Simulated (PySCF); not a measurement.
SiH₃BrO₂: excited-state calculation

SiH₃BrO₂, SMILES O[SiH](O)Br, computed with TDA (BLYP)/6-31G*, RKS (PySCF 2.14.0).

The geometry comes from this level: PBE0-D4/def2-TZVP.

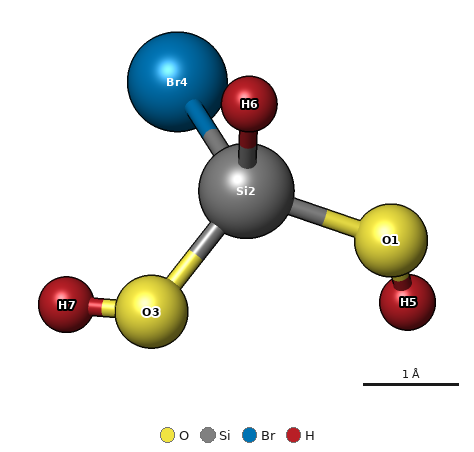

The input geometry (ball-and-stick view, seen at a tilt; atoms are numbered from 1 in the order of the input). Bond lengths as drawn: Br–Si 2.23 Å, H–O 0.96 Å, H–Si 1.47 Å and O–Si 1.62 to 1.63 Å.

## Input file (job.py)
```python
from pyscf import gto, dft, tdscf

system = gto.M(
    atom='geometry.xyz',
    basis='6-31g*',
    verbose=3,
    max_memory=1860,
)

mf = dft.RKS(system)
mf.xc = 'blyp'
mf.grids.level = 4
mf.conv_tol = 1e-10
mf.kernel()
if not mf.converged:
    mf = mf.newton().run(mf.mo_coeff, mf.mo_occ)

e_tot = mf.e_tot
print('E(%s) = %.9f' % ('BLYP', e_tot))

td = tdscf.TDA(mf)
td.nstates = 3
td.kernel()
td.analyze()
roots = td.e * 27.211386
osc = td.oscillator_strength()
print('state   eV      nm      f')
for i, (w, f) in enumerate(zip(roots, osc), 1):
    print('%3d %9.4f %8.1f %9.5f' % (i, w, 1239.842 / w, f))
```

## File geometry.xyz
```
7
BrH3O2Si
O      0.103900     1.557700    -0.261800
Si     0.123700     0.058100     0.354300
O      0.760300    -0.978400    -0.731700
Br    -1.927700    -0.665500     0.845400
H     -0.311100     1.697600    -1.115000
H      0.886100     0.139000     1.607900
H      0.426000    -1.876500    -0.744900
```

Command:
```bash
OMP_NUM_THREADS=1 python job.py
```

## What the program printed
```
converged SCF energy = -3015.68260602734
E(BLYP) = -3015.682606027
Excitation energies (eV)
[7.1809699  7.28656063 7.48933688]

** Singlet excitation energies and oscillator strengths **
state   eV      nm      f
  1    7.1810    172.7   0.01083
  2    7.2866    170.2   0.02054
  3    7.4893    165.5   0.01300
```

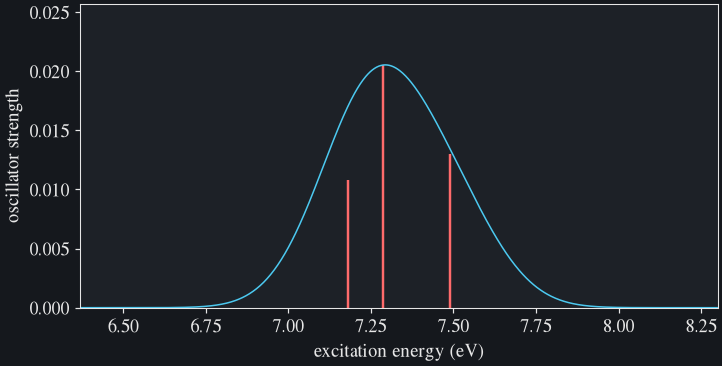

Computed excitations as sticks (degenerate states added up, dark ones marked on the axis), with a Gaussian envelope of 0.35 eV full width at half maximum, scaled to the tallest. Of the 3 states the lowest lies at 7.18 eV (f = 0.011); the strongest line is at 7.29 eV, or 170 nm (f = 0.021).

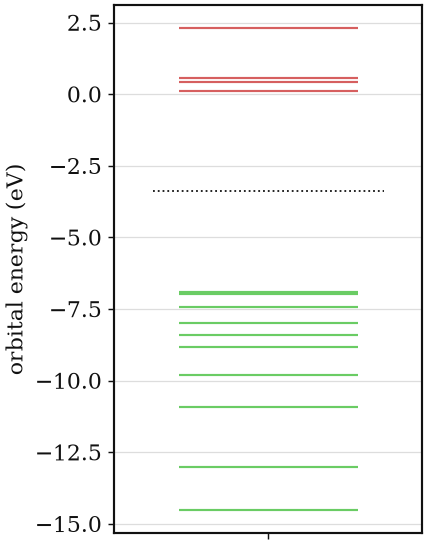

Orbital energies near the frontier; the dotted line parts filled from empty levels, and levels within 0.02 eV of each other stand side by side. Highest filled −6.91 eV, lowest empty 0.12 eV, 7.03 eV apart.

## Summary

- outcome: converged
- total energy: −3015.682606 hartree
- basis functions: 84
- HOMO: −6.91 eV
- LUMO: 0.12 eV
- dipole moment: 1.56 D
- lowest excitation: 7.18 eV
- hardware: 1 thread of Arm Neoverse N1, 98 GiB of memory available, shared host
- wall time: 1.7 min
- peak memory: 0.58 GiB
